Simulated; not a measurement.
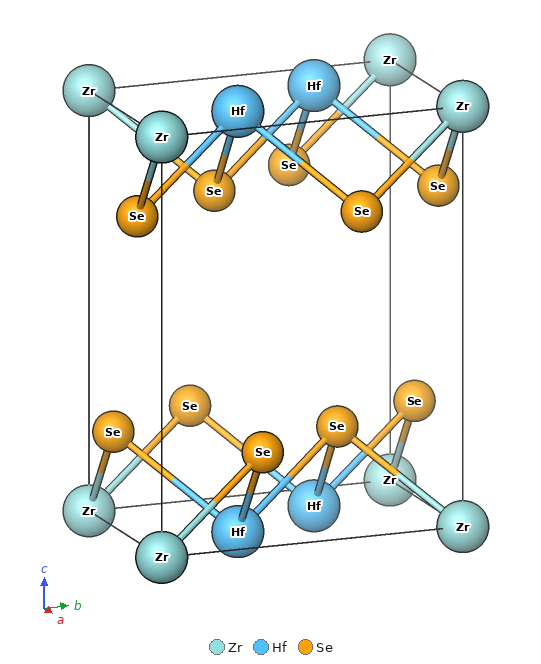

The image is a ball-and-stick drawing of a crystal, viewed slightly off an axis. Atoms at the boundary of the conventional unit cell (the box) are drawn once for each face, edge or corner they touch. Cell: a = 6.55 Å, b = 6.55 Å, c = 6.99 Å, α = 90.00°, β = 90.00°, γ = 120.00°.

Starting structure: a structure type filled with these elements by a generator (whether the compound takes this form wasn't checked). Earlier steps of the study, as a rule a relaxation of our own, may have changed the cell and positions, so they can lie some per cent off the listed ones. A calculation with the program used it as input.

Question: State composition, symmetry and coordination.

Answer: It has the composition Hf2ZrSe6. The symmetry is that of P-31m (No. 162), on a primitive hexagonal lattice. In the cell are 2 Hf, 1 Zr, 6 Se, which makes 1 formula unit. Zr is linked to six Se in an octahedral arrangement at about 2.7 Å. Hf is linked to six Se in an octahedral arrangement at about 2.7 Å. Se is coordinated by two Hf and one Zr in a trigonal pyramidal arrangement (about 2.7 Å to Hf, 2.7 Å to Zr). Not all metal-metal contacts are counted. The bonds build Hf2ZrSe6 layers parallel to (001).

All computed values are from DFT PBE, scalar-relativistic, plane waves, PAW. Settings: a kinetic-energy cutoff of 420 eV, 6×6×6 k-points, Gaussian smearing of 0.02 eV, no spin polarisation.

Question: Does it come out as a metal, or with a gap?

Answer: A semiconductor at this level, with a gap of 0.50 eV, indirect.

Question: How are the electrons shared out in a Bader analysis?

Answer: Hf +1.97 e; Zr +1.93 e; Se -0.98 e.

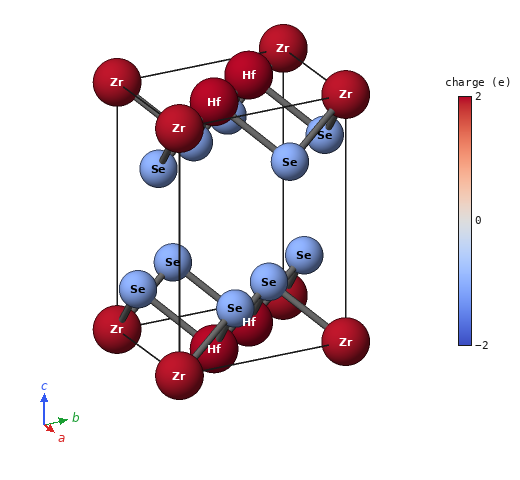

The atoms coloured by those charges. The run's cell of 9 atoms is drawn.

Question: Does the calculation find this structure at rest?

Answer: Yes. All forces vanish to within 0.01 eV/Å. The pressure is 0.0 GPa, close to zero.

The PBE single point behind this (9 atoms in its input) took 80 s (wall time) on 4 threads of Intel Xeon Platinum 8375C (Ice Lake), with a peak memory of 2.4 GiB. Command: `dft run input.yaml --threads 4 --pin off --max-ram 8192MiB --backend cpu --events-out ev --progress --plain --runs-dir out`. The host was shared, and the program was a development build.
